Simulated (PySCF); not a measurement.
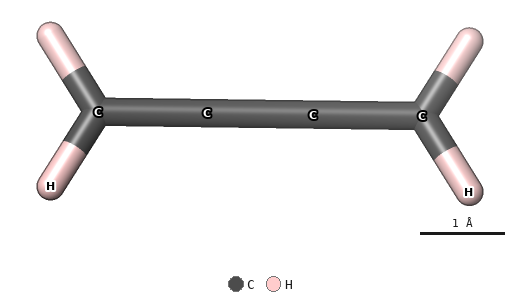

The structure (stick view, seen at a tilt).

# Frequency calculation of C₄H₄

System: C₄H₄.
Method: B3LYP/pcSseg-1 displacements along normal modes, gas phase (PySCF 2.14.0).

The input sets isotopic masses.

## The input
```
{"job": {"xc": "B3LYP", "basis": "pcSseg-1", "grid": 2, "temperatures": [300, 500], "kind": "vib", "mass_numbers": [12, 12, 12, 12, 1, 1, 1, 1]}, "charge": 0, "multiplicity": 1}
C     -1.941425    -0.060260    -0.042391
C     -0.627878    -0.016393    -0.022073
C      0.636935     0.025806    -0.002492
C      1.950482     0.069672     0.017826
H     -2.529484     0.747600    -0.475956
H     -2.487373    -0.906021     0.373614
H      2.538541    -0.738188     0.451390
H      2.496430     0.915433    -0.398180
```

The first line tells a small driver script what to run in PySCF; the rest is the geometry in Å.

Launch command:
```bash
OMP_NUM_THREADS=1 python <driver script> task.json out
```

## Log
```
mode    cm-1    km/mol   phi_rrr   E(+)/cm-1  E(-)/cm-1
  1    224.08     7.94       0.0      41.91      41.91
  2    232.05     6.84       0.1      42.59      42.58
  3    360.58     0.00       0.5      66.02      65.96
  4    585.03     0.00      -0.1     105.00     105.04
  5    773.92     0.00       0.0     140.81     140.81
  6    883.52     0.00       0.0     160.38     160.47
  7    886.93   109.43       0.0     161.01     161.01
  8    901.69     0.00     104.9     166.11     158.56
  9   1019.35     0.00       0.1     183.90     183.88
 10   1039.17     0.01       0.0     187.49     187.49
 11   1398.54     0.26       0.0     251.87     251.87
 12   1458.80     0.00     -67.2     260.35     265.19
 13   1679.33    20.68       0.0     302.58     302.57
 14   2199.51     0.00    -191.3     389.62     403.38
 15   3106.74     0.00    -936.9     526.81     594.21
 16   3110.36     1.99      -0.3     560.99     561.01
 17   3184.84     2.50       0.1     574.80     574.80
 18   3184.97     0.00       0.4     574.83     574.79
```

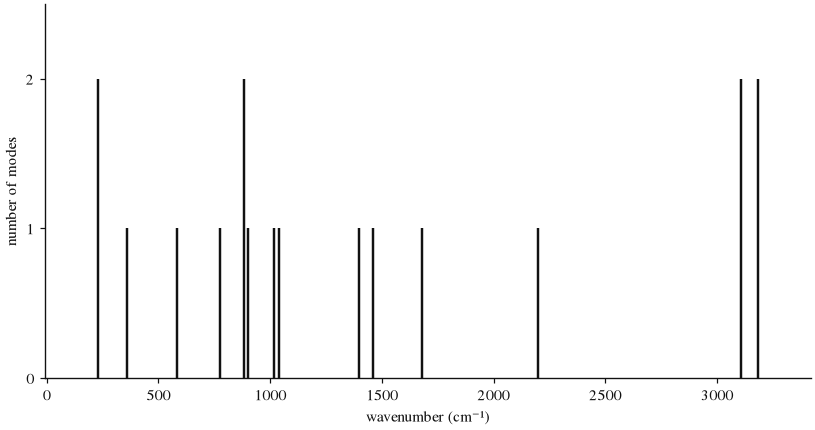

Harmonic vibrational wavenumbers from the force constants; neighbouring modes closer than 13 cm⁻¹ are counted in one stick. 18 modes from 224 to 3185 cm⁻¹, none imaginary.

## Key numbers

```tsv
quantity	value
outcome	converged
wavenumbers, lowest and highest	224 and 3185 cm⁻¹
hardware	1 CPU thread, shared host
wall time	4.8 min
peak memory	0.45 GiB
```

Hardware used: one thread of Intel Xeon Platinum 8259CL. The machine was shared with other jobs.
